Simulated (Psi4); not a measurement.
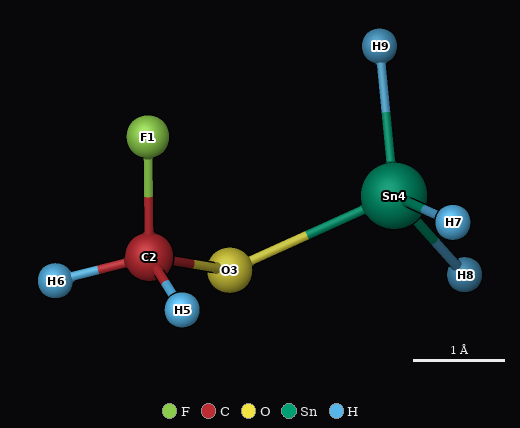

*The structure (ball-and-stick view, seen at a tilt; atoms are numbered from 1 in the order of the input). Sticks mark near contacts.*

Single-point calculation of CH$_{5}$FOSn

System: CH$_{5}$FOSn.
Method: PBE0/def2-TZVP, RKS, dispersion D4, core potentials def2 (Psi4 1.11).

Input file (job.dat):
```
memory 1600 MB

molecule system {
  F     -0.680136     1.908645     0.133933
  C     -1.374836     0.720545     0.380233
  O     -0.736000    -0.463400    -0.405000
  Sn     1.239300    -0.701500    -0.319700
  H     -1.342136     0.588445     1.471733
  H     -2.402436     0.879045     0.036333
  H      1.690100    -0.390300     1.294800
  H      1.407800    -2.333100    -0.765300
  H      1.953500     0.363100    -1.434400
  symmetry c1
}


e, wfn = energy('pbe0-d4/def2-TZVP', return_wfn=True)
```

Hardware: 1 thread of AMD EPYC (Zen 3), 128 GiB of memory available, shared host.

Launched with:
```bash
psi4 -i job.dat -o job.out -n 1
```

Log:
```
Psi4 1.11 release

   => Loading Basis Set <=

    Name: DEF2-TZVP
    Role: ORBITAL
    Keyword: BASIS

    !!!  WARNING: ECP capability is in beta. Please check occupations closely.  !!!

   => PBE0-D4(BJ,EEQ)ATM: Empirical Dispersion <=

        a1 =       0.400856
        a2 =       5.029288
       alp =      16.000000
        s6 =       1.000000
        s8 =       1.200655
        s9 =       1.000000
        ga =       3.000000
        gc =       2.000000
        wf =       6.000000

         ---------------------------------------------------------
                                   SCF
                              RKS Reference
                        1 Threads,   1525 MiB Core
         ---------------------------------------------------------

  ==> Geometry <==

    Molecular point group: c1
    Full point group: C1

    Geometry (in Angstrom), charge = 0, multiplicity = 1:

       Center              X                  Y                   Z               Mass
    ------------   -----------------  -----------------  -----------------  -----------------
         F           -1.312469673225     2.185002839681     0.349686372160    18.998403162730
         C           -2.007169673225     0.996902839681     0.595986372160    12.000000000000
         O           -1.368333673225    -0.187042160319    -0.189246627840    15.994914619570
         SN           0.606966326775    -0.425142160319    -0.103946627840   119.902201630000
         H           -1.974469673225     0.864802839681     1.687486372160     1.007825032230
         H           -3.034769673225     1.155402839681     0.252086372160     1.007825032230
         H            1.057766326775    -0.113942160319     1.510553372160     1.007825032230
         H            0.775466326775    -2.056742160319    -0.549546627840     1.007825032230
         H            1.321166326775     0.639457839681    -1.218646627840     1.007825032230

  Running in c1 symmetry.

  Rotational constants: A =      0.35965  B =      0.06014  C =      0.05422 [cm^-1]
  Rotational constants: A =  10782.18502  B =   1802.95805  C =   1625.60655 [MHz]
  Nuclear repulsion =  207.463143745978726

  Charge       = 0
  Multiplicity = 1
  Electrons    = 50
  Nalpha       = 25
  Nbeta        = 25

  ==> Algorithm <==

  SCF Algorithm Type is DF.
  DIIS enabled.
  MOM disabled.
  Fractional occupation disabled.
  Guess Type is SAD.
  Energy threshold   = 1.00e-06
  Density threshold  = 1.00e-06
  Integral threshold = 1.00e-12

  ==> Primary Basis <==

  Basis Set: DEF2-TZVP
    Blend: DEF2-TZVP
    Number of shells: 69
    Number of basis functions: 173
    Number of Cartesian functions: 197
    Spherical Harmonics?: true
    Max angular momentum: 3

  Core potential: DEF2-TZVP
    Number of shells: 4
    Number of ECP primitives: 18
    Number of ECP core electrons: 28
    Max angular momentum: 3

  ==> DFT Potential <==

   => LibXC <=

    Version 7.1.2

   => Composite Functional: PBE0-D4BJEEQATM <=

    PBE0-d4bjeeqatm Hyb-GGA Exchange-Correlation Functional

    Deriv               =              1
    GGA                 =           TRUE
    Meta                =          FALSE

    Exchange Hybrid     =           TRUE
    MP2 Hybrid          =          FALSE

   => Exchange Functionals <=

    0.7500   Perdew, Burke & Ernzerhof

   => Exact (HF) Exchange <=

    0.2500               HF

   => Correlation Functionals <=

    1.0000   Perdew, Burke & Ernzerhof

   => LibXC Density Thresholds  <==

    XC_HYB_GGA_XC_PBEH:  1.00E-15

   => Molecular Quadrature <=

    Radial Scheme          =       TREUTLER
    Pruning Scheme         =           NONE
    Nuclear Scheme         =       TREUTLER

    Blocking Scheme        =         OCTREE
    BS radius alpha        =              1
    Pruning alpha          =              1
    Radial Points          =             75
    Spherical Points       =            302
    Total Points           =         195421
    Total Blocks           =           1495
    Max Points             =            256
    Max Functions          =            168
    Weights Tolerance      =       1.00E-15

   => Loading Basis Set <=

    Name: (DEF2-TZVP AUX)
    Role: JKFIT
    Keyword: DF_BASIS_SCF

  ==> Integral Setup <==

  DFHelper Memory: AOs need 0.126 GiB; user supplied 0.431 GiB.
  SCF_SUBTYPE=INCORE selected. In-core MEM_DF algorithm will be used.
  Using in-core AOs.

  ==> MemDFJK: Density-Fitted J/K Matrices <==

    J tasked:                   Yes
    K tasked:                   Yes
    wK tasked:                   No
    Memory [MiB]:               441
    Algorithm:                 Core
    Schwarz Cutoff:           1E-12
    Mask sparsity (%):       3.1541
    Fitting Condition:        1E-10

   => Auxiliary Basis Set <=

  Basis Set: (DEF2-TZVP AUX)
    Blend: DEF2-UNIVERSAL-JKFIT
    Number of shells: 151
    Number of basis functions: 537
    Number of Cartesian functions: 684
    Spherical Harmonics?: true
    Max angular momentum: 5

  Cached 100.0% of DFT collocation blocks in 0.686 [GiB].

  Minimum eigenvalue in the overlap matrix is 2.1180909058E-03.
  Reciprocal condition number of the overlap matrix is 3.1841156406E-04.
    Using symmetric orthogonalization.

  ==> Pre-Iterations <==

  SCF Guess: Superposition of Atomic Densities via on-the-fly atomic UHF (no occupation information).

 WARNING: Atomic UHF is not converging! Try casting from a smaller basis or call Rob at CCMST.
   -------------------------
    Irrep   Nso     Nmo
   -------------------------
     A        173     173
   -------------------------
    Total     173     173
   -------------------------

  ==> Iterations <==

                           Total Energy        Delta E     RMS |[F,P]|

   @DF-RKS iter SAD:  -428.51890272555937   -4.28519e+02   0.00000e+00
   @DF-RKS iter   1:  -430.00019312524546   -1.48129e+00   5.09289e-03 DIIS/ADIIS
   @DF-RKS iter   2:  -429.27123848655646    7.28955e-01   9.03563e-03 DIIS/ADIIS
   @DF-RKS iter   3:  -430.27742512033285   -1.00619e+00   1.95460e-03 DIIS/ADIIS
   @DF-RKS iter   4:  -430.31717003229761   -3.97449e-02   4.02211e-04 DIIS/ADIIS
   @DF-RKS iter   5:  -430.31839097929787   -1.22095e-03   1.54215e-04 DIIS/ADIIS
   @DF-RKS iter   6:  -430.31858942321537   -1.98444e-04   4.83086e-05 DIIS
   @DF-RKS iter   7:  -430.31861130309284   -2.18799e-05   1.09564e-05 DIIS
   @DF-RKS iter   8:  -430.31861258433474   -1.28124e-06   2.38702e-06 DIIS
   @DF-RKS iter   9:  -430.31861265581921   -7.14845e-08   6.93596e-07 DIIS
  Energy and wave function converged.

  ==> Post-Iterations <==

   Electrons on quadrature grid:
      Ntotal   =   49.9999989750 ; deviation = -1.025e-06

    Orbital Energies [Eh]
    ---------------------

    Doubly Occupied:

       1A    -24.768033     2A    -19.204879     3A    -10.357416
       4A     -5.154911     5A     -3.488875     6A     -3.486641
       7A     -3.486102     8A     -1.236131     9A     -1.069002
      10A     -1.053929    11A     -1.053191    12A     -1.049663
      13A     -1.049265    14A     -0.959447    15A     -0.702549
      16A     -0.545878    17A     -0.521066    18A     -0.515969
      19A     -0.478277    20A     -0.390752    21A     -0.387497
      22A     -0.356630    23A     -0.349863    24A     -0.321493
      25A     -0.295919

    Virtual:

      26A     -0.017337    27A      0.010808    28A      0.041115
      29A      0.045520    30A      0.073620    31A      0.091139
      32A      0.093944    33A      0.100460    34A      0.113344
      35A      0.125507    36A      0.150164    37A      0.185439
      38A      0.198137    39A      0.225486    40A      0.260083
      41A      0.290571    42A      0.305092    43A      0.308685
      44A      0.317208    45A      0.354861    46A      0.358542
      47A      0.394246    48A      0.425544    49A      0.440873
      50A      0.454412    51A      0.490877    52A      0.545922
      53A      0.565896    54A      0.592339    55A      0.615291
      56A      0.641151    57A      0.656399    58A      0.677957
      59A      0.707678    60A      0.728467    61A      0.735331
      62A      0.763636    63A      0.774216    64A      0.802604
      65A      0.826563    66A      0.884003    67A      0.913933
      68A      0.925315    69A      0.955358    70A      0.979032
      71A      0.989932    72A      1.003236    73A      1.065713
      74A      1.100747    75A      1.107869    76A      1.151224
      77A      1.181815    78A      1.204023    79A      1.221744
      80A      1.421709    81A      1.496259    82A      1.572499
      83A      1.583824    84A      1.611459    85A      1.654841
      86A      1.664421    87A      1.689207    88A      1.697564
      89A      1.740013    90A      1.760789    91A      1.786967
      92A      1.792688    93A      1.833792    94A      1.890513
      95A      1.925469    96A      1.964542    97A      1.979949
      98A      2.121687    99A      2.181227   100A      2.205065
     101A      2.223330   102A      2.230570   103A      2.235645
     104A      2.260392   105A      2.300958   106A      2.308931
     107A      2.389798   108A      2.393036   109A      2.401012
     110A      2.427685   111A      2.437197   112A      2.468239
     113A      2.472598   114A      2.522316   115A      2.571438
     116A      2.681240   117A      2.706839   118A      2.736483
     119A      2.795686   120A      2.817377   121A      2.871908
     122A      2.950361   123A      2.958865   124A      3.014479
     125A      3.081856   126A      3.202431   127A      3.213351
     128A      3.240549   129A      3.250938   130A      3.351708
     131A      3.390152   132A      3.420453   133A      3.549353
     134A      3.668341   135A      3.707937   136A      3.729067
     137A      3.867685   138A      4.179009   139A      4.243096
     140A      4.412085   141A      5.047783   142A      5.193432
     143A      5.205086   144A      5.276733   145A      5.326626
     146A      5.543704   147A      5.603736   148A      5.766875
     149A      6.467356   150A      6.524758   151A      6.630626
     152A      6.845080   153A      6.897483   154A      6.898901
     155A      6.977283   156A      7.001812   157A      7.041754
     158A      7.211882   159A      7.246240   160A      7.276613
     161A      8.380218   162A      8.384264   163A      8.764775
     164A      8.778235   165A      9.025126   166A     22.139135
     167A     36.466382   168A     36.933001   169A     36.944107
     170A     37.020920   171A     43.680784   172A     57.127856
     173A    113.656803

    Final Occupation by Irrep:
              A
    DOCC [    25 ]
    NA   [    25 ]
    NB   [    25 ]

  @DF-RKS Final Energy:  -430.31861265581921

   => Energetics <=

    Nuclear Repulsion Energy =            207.4631437459787264
    One-Electron Energy =               -1087.2833888666623352
    Two-Electron Energy =                 483.0520865007893008
    DFT Exchange-Correlation Energy =     -33.5456797035103236
    Empirical Dispersion Energy =          -0.0047743324146519
    VV10 Nonlocal Energy =                  0.0000000000000000
    Total Energy =                       -430.3186126558192086

Computation Completed

Properties will be evaluated at   0.000000,   0.000000,   0.000000 [a0]

Properties computed using the SCF density matrix

 Multipole Moments:

 ------------------------------------------------------------------------------------
     Multipole            Electronic (a.u.)      Nuclear  (a.u.)        Total (a.u.)
 ------------------------------------------------------------------------------------

 L = 1.  Multiply by 2.5417464519 to convert [e a0] to [Debye]
 Dipole X            :         44.2670632          -44.0372246            0.2298386
 Dipole Y            :        -29.0968865           28.8862723           -0.2106142
 Dipole Z            :         -8.3110773            8.7007330            0.3896556
 Magnitude           :                                                    0.4990147

 ------------------------------------------------------------------------------------

	total time  =         14 seconds =       0.23 minutes

    Psi4 run time: 0:00:13.84
```

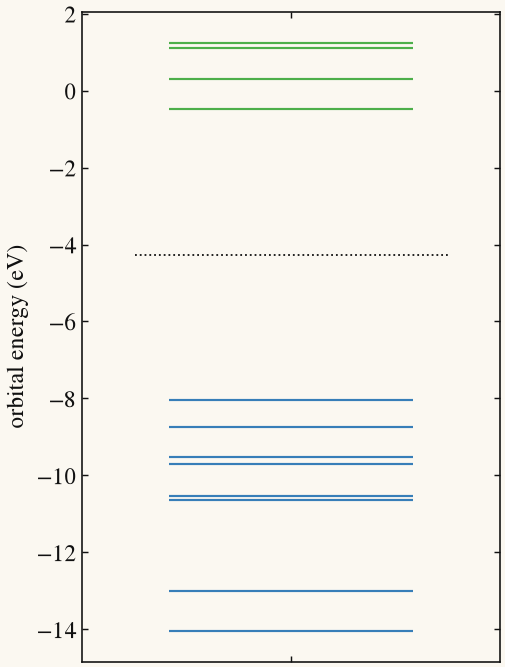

*Orbital energies near the frontier; the dotted line parts filled from empty levels, and levels within 0.02 eV of each other stand side by side.*

Highest filled −8.05 eV, lowest empty −0.47 eV, 7.58 eV apart.

Results in brief:

| quantity | value |
| --- | --- |
| outcome | converged |
| total energy | −430.318613 hartree |
| dispersion energy | −0.004774 hartree |
| basis functions | 173 |
| HOMO | −8.05 eV |
| LUMO | −0.47 eV |
| dipole moment | 1.27 D |
| wall time | 15 s |
| peak memory | 1.1 GiB |
